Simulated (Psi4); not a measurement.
**UHF/def2-TZVP run of CH5Ge (SMILES [CH3][GeH2])**

Aim: the vertical doublet–quartet gap of CH5Ge at UHF/def2-TZVP, from 2 runs. 

The calculation is run with Psi4 1.11.

2 further runs of the same task are left out: 2 set aside as unsound or not needed.

## 1. The molecule

CH5Ge: 7 atoms, total charge 0, spin state doublet. As SMILES, `[CH3][GeH2]`. The coordinates come from a PBE0-D4/def2-TZVP relaxation.

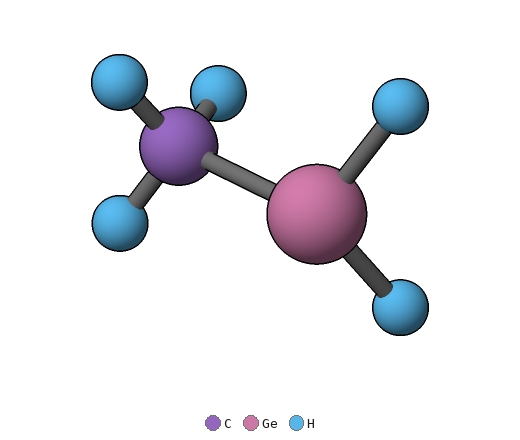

Viewed from a chosen angle; carbon purple, germanium pink, hydrogen blue.

## 2. Energy and forces at UHF/def2-TZVP

File run.py:

```python
import psi4

psi4.set_memory(1600000000)
psi4.set_num_threads(1)
psi4.set_output_file('ch5ge.out', False)

m = psi4.geometry("""
0 2
C     -0.247600    -0.809300    -0.206400
Ge     0.396000     0.824800     0.663000
H     -1.153200    -1.166400     0.283800
H      0.513100    -1.588100    -0.157000
H     -0.473200    -0.603400    -1.255600
H     -0.673100     1.940800     0.621200
H      1.699200     1.333700     0.005300
symmetry c1
""")

psi4.set_options({
    'basis': 'def2-TZVP',
    'reference': 'uhf',
    'puream': True,
    'e_convergence': 1e-09,
    'd_convergence': 1e-08,
    'scf_type': 'pk',
    'maxiter': 200,
})

e_tot = psi4.gradient("scf", molecule=m)
print('gradient / Eh bohr^-1')
print(e_tot.np.round(6))
```

Started as:

```
$ python run.py
```

ch5ge.out:

```text
Psi4 1.11 release

gradient() will perform analytic gradient computation.

   => Loading Basis Set <=

    Name: DEF2-TZVP
    Role: ORBITAL
    Keyword: BASIS

         ---------------------------------------------------------
                                   SCF
                              UHF Reference
                        1 Threads,   1525 MiB Core
         ---------------------------------------------------------

  ==> Geometry <==

    Molecular point group: c1
    Full point group: C1

    Geometry (in Angstrom), charge = 0, multiplicity = 2:

       Center              X                  Y                   Z               Mass
    ------------   -----------------  -----------------  -----------------  -----------------
         C           -0.535788398768    -1.371902950579    -0.712408762759    12.000000000000
         GE           0.107811601232     0.262197049421     0.156991237241    73.921177761000
         H           -1.441388398768    -1.729002950579    -0.222208762759     1.007825032230
         H            0.224911601232    -2.150702950579    -0.663008762759     1.007825032230
         H           -0.761388398768    -1.166002950579    -1.761608762759     1.007825032230
         H           -0.961288398768     1.378197049421     0.115191237241     1.007825032230
         H            1.411011601232     0.771097049421    -0.500708762759     1.007825032230

  Running in c1 symmetry.

  Rotational constants: A =      2.30727  B =      0.29998  C =      0.28822 [cm^-1]
  Rotational constants: A =  69170.30527  B =   8993.20303  C =   8640.68630 [MHz]
  Nuclear repulsion =  106.653044385802687

  Charge       = 0
  Multiplicity = 2
  Electrons    = 43
  Nalpha       = 22
  Nbeta        = 21

  ==> Algorithm <==

  SCF Algorithm Type is PK.
  DIIS enabled.
  MOM disabled.
  Fractional occupation disabled.
  Guess Type is SAD.
  Energy threshold   = 1.00e-09
  Density threshold  = 1.00e-08
  Integral threshold = 1.00e-12

  ==> Primary Basis <==

  Basis Set: DEF2-TZVP
    Blend: DEF2-TZVP
    Number of shells: 47
    Number of basis functions: 109
    Number of Cartesian functions: 121
    Spherical Harmonics?: true
    Max angular momentum: 3

  ==> Integral Setup <==

  Using in-core PK algorithm.
   Calculation information:
      Number of atoms:                   7
      Number of AO shells:              47
      Number of primitives:             88
      Number of atomic orbitals:       121
      Number of basis functions:       109

      Integral cutoff                 1.00e-12
      Number of threads:                 1

  Performing in-core PK
  Using 35946020 doubles for integral storage.
  We computed 606229 shell quartets total.
  Whereas there are 636756 unique shell quartets.

  ==> DiskJK: Disk-Based J/K Matrices <==

    J tasked:                  Yes
    K tasked:                  Yes
    wK tasked:                  No
    Memory [MiB]:             1144
    Schwarz Cutoff:          1E-12

  Minimum eigenvalue in the overlap matrix is 1.0322109256E-03.
  Reciprocal condition number of the overlap matrix is 1.5267914547E-04.
    Using symmetric orthogonalization.

  ==> Pre-Iterations <==

  SCF Guess: Superposition of Atomic Densities via on-the-fly atomic UHF (no occupation information).

   -------------------------
    Irrep   Nso     Nmo
   -------------------------
     A        109     109
   -------------------------
    Total     109     109
   -------------------------

  ==> Iterations <==

                        Total Energy        Delta E     RMS |[F,P]|

   @UHF iter SAD: -2111.76996046106206   -2.11177e+03   0.00000e+00
   @UHF iter   1: -2114.82868725802518   -3.05873e+00   2.50823e-02 DIIS/ADIIS
   @UHF iter   2: -2115.31772831131320   -4.89041e-01   2.31115e-02 DIIS/ADIIS
   @UHF iter   3: -2116.11786605579482   -8.00138e-01   1.38392e-03 DIIS/ADIIS
   @UHF iter   4: -2116.12436951012160   -6.50345e-03   2.93367e-04 DIIS/ADIIS
   @UHF iter   5: -2116.12508568553449   -7.16175e-04   7.92698e-05 DIIS
   @UHF iter   6: -2116.12519933381100   -1.13648e-04   3.27483e-05 DIIS
   @UHF iter   7: -2116.12522094036467   -2.16066e-05   1.00399e-05 DIIS
   @UHF iter   8: -2116.12522349689607   -2.55653e-06   3.63127e-06 DIIS
   @UHF iter   9: -2116.12522385149441   -3.54598e-07   1.25480e-06 DIIS
   @UHF iter  10: -2116.12522389813557   -4.66412e-08   5.08339e-07 DIIS
   @UHF iter  11: -2116.12522390681397   -8.67840e-09   1.97938e-07 DIIS
   @UHF iter  12: -2116.12522390821096   -1.39698e-09   5.61756e-08 DIIS
   @UHF iter  13: -2116.12522390829872   -8.77662e-11   1.58053e-08 DIIS
   @UHF iter  14: -2116.12522390830281   -4.09273e-12   7.41867e-09 DIIS
  Energy and wave function converged.

  ==> Post-Iterations <==

   @Spin Contamination Metric:   4.034856115E-03
   @S^2 Expected:                7.500000000E-01
   @S^2 Observed:                7.540348561E-01
   @S   Expected:                5.000000000E-01
   @S   Observed:                5.000000000E-01

    Orbital Energies [Eh]
    ---------------------

    Alpha Occupied:

       1A   -405.221857     2A    -52.129581     3A    -46.219227
       4A    -46.216186     5A    -46.215957     6A    -11.221294
       7A     -7.175116     8A     -5.155071     9A     -5.147595
      10A     -5.146991    11A     -1.623724    12A     -1.623101
      13A     -1.622577    14A     -1.618968    15A     -1.618715
      16A     -0.948826    17A     -0.700149    18A     -0.567938
      19A     -0.567139    20A     -0.462402    21A     -0.444622
      22A     -0.315055

    Alpha Virtual:

      23A      0.124496    24A      0.165838    25A      0.174278
      26A      0.206433    27A      0.217146    28A      0.219764
      29A      0.274922    30A      0.305565    31A      0.310514
      32A      0.312177    33A      0.334013    34A      0.385427
      35A      0.390245    36A      0.419703    37A      0.449004
      38A      0.545786    39A      0.553086    40A      0.562119
      41A      0.607942    42A      0.638883    43A      0.645315
      44A      0.707931    45A      0.718187    46A      0.810258
      47A      0.913565    48A      0.913938    49A      1.054408
      50A      1.084855    51A      1.093404    52A      1.145067
      53A      1.147967    54A      1.157808    55A      1.177507
      56A      1.205274    57A      1.292926    58A      1.362792
      59A      1.371676    60A      1.412369    61A      1.502441
      62A      1.554619    63A      1.591832    64A      1.741570
      65A      1.795728    66A      1.845409    67A      1.847249
      68A      2.033566    69A      2.046899    70A      2.119982
      71A      2.139490    72A      2.169996    73A      2.235905
      74A      2.241597    75A      2.311493    76A      2.510181
      77A      2.545725    78A      2.569932    79A      2.655393
      80A      2.666418    81A      2.686298    82A      2.706881
      83A      2.837190    84A      2.863479    85A      2.882105
      86A      2.944384    87A      3.009415    88A      3.064639
      89A      3.111352    90A      3.145429    91A      3.194536
      92A      3.321262    93A      3.430057    94A      3.430469
      95A      3.627849    96A      3.640270    97A      3.667204
      98A      3.674275    99A      3.869915   100A      3.912854
     101A      3.934286   102A      4.383562   103A      4.586637
     104A      4.597586   105A      4.759794   106A      4.840908
     107A      5.232700   108A      6.437523   109A     23.225639

    Beta Occupied:

       1A   -405.219408     2A    -52.128337     3A    -46.215878
       4A    -46.215631     5A    -46.214977     6A    -11.220528
       7A     -7.169883     8A     -5.146938     9A     -5.146391
      10A     -5.142286    11A     -1.621479    12A     -1.620667
      13A     -1.619000    14A     -1.617516    15A     -1.617436
      16A     -0.942455    17A     -0.654777    18A     -0.565971
      19A     -0.557853    20A     -0.451989    21A     -0.434163

    Beta Virtual:

      22A      0.054265    23A      0.132982    24A      0.175597
      25A      0.201628    26A      0.212526    27A      0.221257
      28A      0.228551    29A      0.305730    30A      0.311562
      31A      0.321758    32A      0.322863    33A      0.342413
      34A      0.399782    35A      0.404225    36A      0.460230
      37A      0.471997    38A      0.553405    39A      0.569585
      40A      0.582417    41A      0.622027    42A      0.640388
      43A      0.652080    44A      0.716704    45A      0.730027
      46A      0.820218    47A      0.917790    48A      0.924568
      49A      1.065385    50A      1.097906    51A      1.123297
      52A      1.158494    53A      1.159712    54A      1.185153
      55A      1.188546    56A      1.233035    57A      1.309860
      58A      1.373999    59A      1.386742    60A      1.437427
      61A      1.522548    62A      1.565701    63A      1.603176
      64A      1.742349    65A      1.796811    66A      1.847088
      67A      1.848631    68A      2.037194    69A      2.053499
      70A      2.125087    71A      2.144325    72A      2.177067
      73A      2.238305    74A      2.244930    75A      2.312990
      76A      2.513675    77A      2.551746    78A      2.572233
      79A      2.658230    80A      2.669871    81A      2.689273
      82A      2.711644    83A      2.841128    84A      2.864418
      85A      2.886432    86A      2.955091    87A      3.022662
      88A      3.070672    89A      3.116863    90A      3.147462
      91A      3.206801    92A      3.325974    93A      3.431730
      94A      3.431933    95A      3.629699    96A      3.642884
      97A      3.667700    98A      3.675846    99A      3.872571
     100A      3.913766   101A      3.936024   102A      4.407986
     103A      4.588471   104A      4.598024   105A      4.760716
     106A      4.844875   107A      5.237620   108A      6.442428
     109A     23.226263

    Final Occupation by Irrep:
              A
    DOCC [    21 ]
    SOCC [     1 ]
    NA   [    22 ]
    NB   [    21 ]

  @UHF Final Energy: -2116.12522390830281

   => Energetics <=

    Nuclear Repulsion Energy =            106.6530443858026871
    One-Electron Energy =               -3162.0708811670419891
    Two-Electron Energy =                 939.2926128729362745
    Total Energy =                      -2116.1252239083028144

  UHF NO Occupations:
  HONO-2 :   20  A 1.9998069
  HONO-1 :   21  A 1.9984944
  HONO-0 :   22  A 1.0000000
  LUNO+0 :   23  A 0.0015056
  LUNO+1 :   24  A 0.0001931
  LUNO+2 :   25  A 0.0001896
  LUNO+3 :   26  A 0.0000705

Computation Completed

Properties will be evaluated at   0.000000,   0.000000,   0.000000 [a0]

Properties computed using the SCF density matrix

 Multipole Moments:

 ------------------------------------------------------------------------------------
     Multipole            Electronic (a.u.)      Nuclear  (a.u.)        Total (a.u.)
 ------------------------------------------------------------------------------------

 L = 1.  Multiply by 2.5417464519 to convert [e a0] to [Debye]
 Dipole X            :          2.3470415           -2.4432291           -0.0961875
 Dipole Y            :          4.9038369           -5.1731761           -0.2693391
 Dipole Z            :          4.2097082           -4.3143899           -0.1046817
 Magnitude           :                                                    0.3045552

 ------------------------------------------------------------------------------------

	total time  =          4 seconds =       0.07 minutes

         ------------------------------------------------------------
                                   SCF GRAD
         ------------------------------------------------------------

  ==> Geometry <==

    Molecular point group: c1
    Full point group: C1

    Geometry (in Angstrom), charge = 0, multiplicity = 2:

       Center              X                  Y                   Z               Mass
    ------------   -----------------  -----------------  -----------------  -----------------
         C           -0.535788398768    -1.371902950579    -0.712408762759    12.000000000000
         GE           0.107811601232     0.262197049421     0.156991237241    73.921177761000
         H           -1.441388398768    -1.729002950579    -0.222208762759     1.007825032230
         H            0.224911601232    -2.150702950579    -0.663008762759     1.007825032230
         H           -0.761388398768    -1.166002950579    -1.761608762759     1.007825032230
         H           -0.961288398768     1.378197049421     0.115191237241     1.007825032230
         H            1.411011601232     0.771097049421    -0.500708762759     1.007825032230

  Nuclear repulsion =  106.653044385802687

  ==> Basis Set <==

  Basis Set: DEF2-TZVP
    Blend: DEF2-TZVP
    Number of shells: 47
    Number of basis functions: 109
    Number of Cartesian functions: 121
    Spherical Harmonics?: true
    Max angular momentum: 3

  ==> DirectJKGrad: Integral-Direct SCF Gradients <==

    Gradient:                    1
    J tasked:                  Yes
    K tasked:                  Yes
    wK tasked:                  No
    Integrals threads:           1
    Schwarz Cutoff:          1E-12

  -Total Gradient:
     Atom            X                  Y                   Z
    ------   -----------------  -----------------  -----------------
       1        0.002420124329     0.005122355167     0.003847928122
       2       -0.001375806930    -0.003968712118    -0.001407037203
       3       -0.004306105764    -0.001110089266     0.002730133753
       4        0.004005927186    -0.003171856236     0.000506966767
       5       -0.000916498129     0.002004656042    -0.005312421009
       6       -0.000977656427     0.000850082863     0.000087514926
       7        0.001150015727     0.000273563536    -0.000453085365

	total time  =          5 seconds =       0.08 minutes
```

On the terminal:

```text
gradient / Eh bohr^-1
[[ 2.420e-03  5.122e-03  3.848e-03]
 [-1.376e-03 -3.969e-03 -1.407e-03]
 [-4.306e-03 -1.110e-03  2.730e-03]
 [ 4.006e-03 -3.172e-03  5.070e-04]
 [-9.160e-04  2.005e-03 -5.312e-03]
 [-9.780e-04  8.500e-04  8.800e-05]
 [ 1.150e-03  2.740e-04 -4.530e-04]]
```

It took 11 s on 1 thread of Intel Xeon 6975P-C (Granite Rapids), shared host; peak memory 0.48 GiB.

(Part 1 of 2 ends here.)
